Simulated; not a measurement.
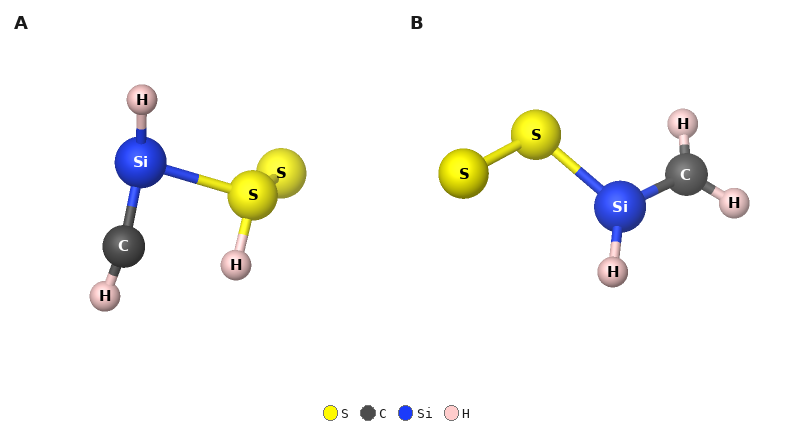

2 stationary structures of one formula. The species has charge +1 and is a spin singlet. Geometries: PBE-D4/def2-SVP. Electronic energies: PBE-D4/def2-SVP, without zero-point energy. No frequency run is at hand to confirm each as a minimum. Each is one conformer, not always the lowest.

Question: Which is lowest in energy, and by how much?

Answer: B is lowest (Cs); A lies 267.7 kJ/mol above it (C1).

Cost: of two timed runs behind this (inputs of 7 atoms), the shorter needed 39 s of wall time and the longer 43 s, on 2 threads of Arm Neoverse V1. The hosts were shared, so the times are rough. The program was a development build.
